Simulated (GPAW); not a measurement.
# Hf2CCl2 MXene monolayer in an electric field, part 2 of 2

Aim: the dipole that a field along the normal induces in Hf2CCl2 MXene monolayer.

GPAW 26.7.0; GPAW, PAW setups; layer in a repeated cell with vacuum, relaxation of atoms and in-plane cell (the session's first sound run).

So far. Step 8 (In a field): The dipole is now 0.0396 e Å, against 2.1e-4 in the run without a field.

**9. Field on**

Level of this step: GPAW, PAW setups; slab in vacuum (GPAW).

Input file run.py:

```python
import json
import numpy as np
from ase import Atoms
from gpaw import GPAW, PW
from gpaw.external import ConstantElectricField

slab = Atoms(
    ['Cl', 'Hf', 'C', 'Hf', 'Cl'],
    positions=[
        [-0.00000, 1.96813, 7.00000],
        [1.70444, 0.98406, 8.79013],
        [-0.00000, -0.00000, 9.95976],
        [-0.00000, 1.96813, 11.12939],
        [1.70444, 0.98406, 12.91952]],
    cell=[[3.40889, -0.0, 0.0], [-1.70444, 2.95218, 0.0], [0.0, 0.0, 19.9195]],
    pbc=[True, True, False])

slab.calc = GPAW(mode=PW(500), xc='PBE', kpts={'size': (12, 12, 1), 'gamma': True},
                 occupations={'name': 'fermi-dirac', 'width': 0.05}, nbands='160%',
                 convergence={'density': 1e-05}, maxiter=200,
                 poissonsolver={'dipolelayer': 'xy'},
                 external=ConstantElectricField(0.2, [0, 0, 1]),
                 symmetry={'tolerance': 1e-3}, txt='slab.txt')
result = {}
energy = slab.get_potential_energy()
fermi = slab.calc.get_fermi_level()
v = slab.calc.get_electrostatic_potential().mean((0, 1)) - fermi
n = slab.calc.get_pseudo_density().mean((0, 1))
L = slab.cell[2, 2]
z = np.arange(len(v)) * L / len(v)
low, high = slab.positions[:, 2].min(), slab.positions[:, 2].max()
below, above = np.interp([low - 4.8, high + 4.8], z, v)
slopes = [np.interp(x, z, np.gradient(v, z)) for x in (low - 4.8, high + 4.8)]
eps = np.array([[slab.calc.get_eigenvalues(k, s) for k in range(len(slab.calc.get_ibz_k_points()))]
                for s in range(slab.calc.get_number_of_spins())]) - fermi
top, bottom = eps[eps < 0].max(), eps[eps > 0].min()
dipole = slab.get_dipole_moment()[2]
print(f'energy {energy:.4f} eV, Fermi level {fermi:.4f} eV, dipole {dipole:.5f} e A')
print(f'potential 4.8 A off the faces, from the Fermi level: lower {below:.4f} eV, upper {above:.4f} eV')
print(f'slope of the potential there: lower {slopes[0]:.5f}, upper {slopes[1]:.5f} eV/A')
print(f'nearest levels on the mesh: {top:.4f} and {bottom:.4f} eV')
print('magnetic moment', round(slab.get_magnetic_moment(), 3))
result.update(energy=energy, fermi=fermi, dipole=dipole, below=below, above=above, slopes=slopes, edges=[top, bottom],
              z=z.tolist(), v=v.tolist(), n=n.tolist(), positions=slab.positions.tolist(),
              forces=slab.get_forces(apply_constraint=False).tolist(), moments=slab.get_magnetic_moments().tolist())
json.dump(result, open('result.json', 'w'))
```

On the command line:

```sh
> OMP_NUM_THREADS=1 OPENBLAS_NUM_THREADS=1 python run.py
```

The log of the run:

```text
energy -35.1135 eV, Fermi level 1.7628 eV, dipole 0.07929 e A
potential 4.8 A off the faces, from the Fermi level: lower 4.6188 eV, upper 3.1932 eV
slope of the potential there: lower 0.00002, upper -0.00003 eV/A
nearest levels on the mesh: -0.1914 and 0.0462 eV
magnetic moment 0.0
```

Elapsed: 2.6 min, on 1 thread of AMD EPYC 9R14 (Zen 4), shared host; peak memory 0.57 GiB.

The electrostatic potential energy of an electron (without an applied field's), less the Fermi level, planar mean oscillates, so the rows of the table below give means over windows of 1.8 Å about each position, cut where the curve ends. Its maxima inside the range that stand out by 2 % of the span (Å: eV): 2.3: 4.62, 7.8: -4.00, 9.6: -8.53, 10.3: -8.68, 12.1: -4.80. Its minima: 7.0: -16.8, 8.8: -20.1, 10.0: -11.5, 11.1: -20.6, 12.9: -17.9.

The electrostatic potential energy of an electron (without an applied field's), less the Fermi level, planar mean by z; means over each step:

| z (Å) | electrostatic potential energy of an electron (without an applied field's), less the Fermi level, planar mean (eV) |
| --- | --- |
| 0.90 | 4.54 |
| 2.70 | 4.62 |
| 4.50 | 4.58 |
| 6.30 | -3.25 |
| 8.10 | -11.1 |
| 9.90 | -11.0 |
| 11.70 | -12.1 |
| 13.50 | -5.56 |
| 15.30 | 3.15 |
| 17.10 | 3.19 |
| 18.90 | 3.23 |

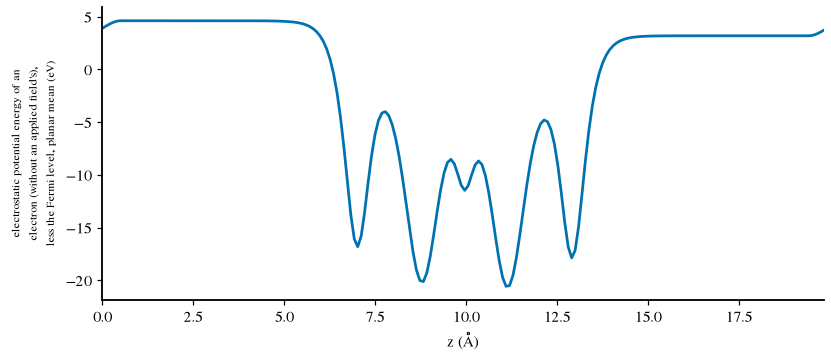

Electrostatic potential energy of an electron (without an applied field's), less the Fermi level, planar mean, plotted against z.

The dipole is now 0.0793 e Å, against 2.1e-4 in the run without a field.

**10. Field on**

run.py: that of step 9 with these lines changed.

```diff
@@ -21,3 +21,3 @@
                  poissonsolver={'dipolelayer': 'xy'},
-                 external=ConstantElectricField(0.2, [0, 0, 1]),
+                 external=ConstantElectricField(0.3, [0, 0, 1]),
                  symmetry={'tolerance': 1e-3}, txt='slab.txt')
```

The log of the run:

```text
energy -35.1234 eV, Fermi level 1.7613 eV, dipole 0.11895 e A
potential 4.8 A off the faces, from the Fermi level: lower 4.9778 eV, upper 2.8391 eV
slope of the potential there: lower 0.00001, upper -0.00003 eV/A
nearest levels on the mesh: -0.1914 and 0.0462 eV
magnetic moment 0.0
```

The job ended after 2.5 min (1 thread; peak memory 0.56 GiB).

The electrostatic potential energy of an electron (without an applied field's), less the Fermi level, planar mean oscillates, so the rows of the table below give means over windows of 2 Å about each position, cut where the curve ends. Its maxima inside the range that stand out by 2 % of the span (Å: eV): 2.3: 4.98, 7.8: -3.81, 9.6: -8.49, 10.3: -8.72, 12.1: -4.99. Its minima: 7.0: -16.5, 8.8: -20.0, 10.0: -11.5, 11.1: -20.7, 12.9: -18.1.

Table of electrostatic potential energy of an electron (without an applied field's), less the Fermi level, planar mean by z; means over each step:

```csv
z (Å),"electrostatic potential energy of an electron (without an applied field's), less the Fermi level, planar mean (eV)"
0,4.78
2,4.98
4,4.97
6,-0.132
8,-11.4
10,-11.7
12,-12.4
14,-1.27
16,2.83
18,2.84
```

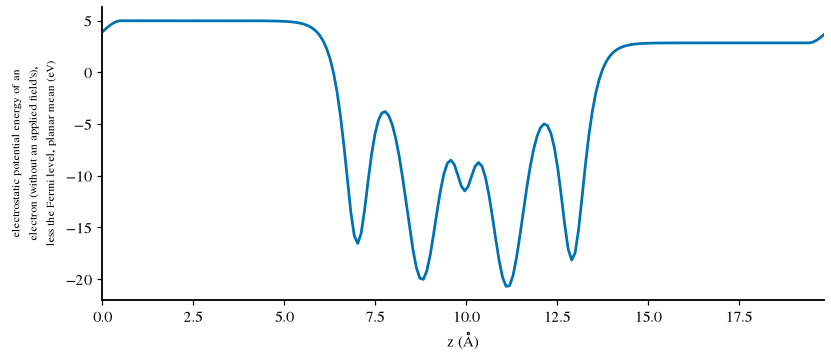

Electrostatic potential energy of an electron (without an applied field's), less the Fermi level, planar mean, plotted against z.

The dipole is now 0.119 e Å, against 2.1e-4 in the run without a field.

**11. The series**

The members are put on one axis.

This step: induced dipole against applied field (GPAW 26.7.0).

Table of dipole along the normal by field:

```
field (V/Å)  dipole along the normal (e·Å)
     -0.200                        -0.0793
     -0.100                        -0.0396
     -0.050                        -0.0198
      0.000                         2.1e-4
      0.050                         0.0198
      0.100                         0.0396
      0.200                         0.0793
      0.300                          0.119
```

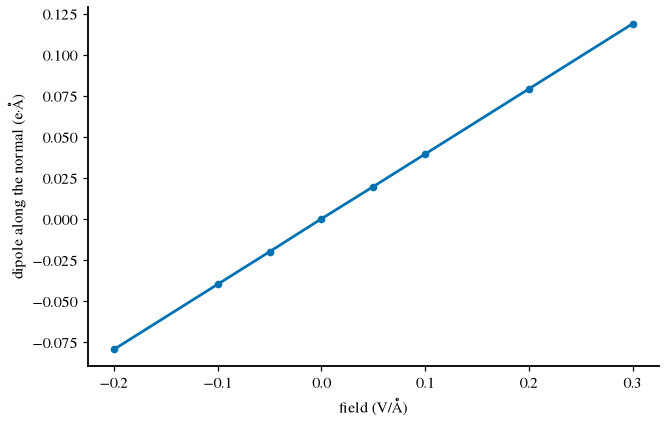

Dipole along the normal, plotted against field.

**12. A changed run**

One more run, with changed settings.

This step: GPAW, PAW setups; slab in vacuum (GPAW 26.7.0).

run.py: that of step 10 with these lines changed.

```diff
@@ -4,3 +4,2 @@
 from gpaw import GPAW, PW
-from gpaw.external import ConstantElectricField
 
@@ -15,3 +14,3 @@
     cell=[[3.40889, -0.0, 0.0], [-1.70444, 2.95218, 0.0], [0.0, 0.0, 19.9195]],
-    pbc=[True, True, False])
+    pbc=[True, True, True])
 
@@ -19,5 +18,4 @@
                  occupations={'name': 'fermi-dirac', 'width': 0.05}, nbands='160%',
-                 convergence={'density': 1e-05}, maxiter=200,
+                 convergence={'density': 1e-05}, maxiter=50,
                  poissonsolver={'dipolelayer': 'xy'},
-                 external=ConstantElectricField(0.3, [0, 0, 1]),
                  symmetry={'tolerance': 1e-3}, txt='slab.txt')
```

The log of the run:

```text
AssertionError
```

The job ended after 0.94 s (1 thread; peak memory 0.15 GiB).

The input was rejected at the start.

The fault put into the input: a dipole layer in a cell that repeats along the normal (pbc_z = true).

**13. Results**

```
work function, upper and lower face            : 3.901 and 3.907 eV
dipole along the normal                        : 2.1e-4 e Å, near the numerical noise
induced dipole per field                       : 0.396 e Å per V/Å
out-of-plane polarisability per area, α/(ε0 A) : 7.13 Å
```

What this shows: The field induces 0.396 e Å per V/Å, a polarisable thickness α/(ε0 A) of 7.13 Å beside 5.92 Å between the outermost nuclei. A perfect conductor would give the distance between its two image planes; a dielectric of thickness t gives t(1 - 1/ε). The induced dipole is linear in the field over this range. The starting lattice was a guess from atomic radii; the relaxation moved it by 4 %. The small printed dipole stands for a step of -3.7 meV from the lower to the upper face, and the probes find -6.0 meV; values this small are near the numerical noise of both. The layer's cell and atoms come from the relaxation; spin-orbit coupling and temperature are left out.

[Logs are printed without paths, hosts, clocks, repeated set-up lines and the standing remarks that a program may print on its own settings, such as how far it seeks lower states.]

[Hosts, paths, dates, database ids (printed as entryN), source tags and the programs' standing remarks are cut or masked in the printed files.]
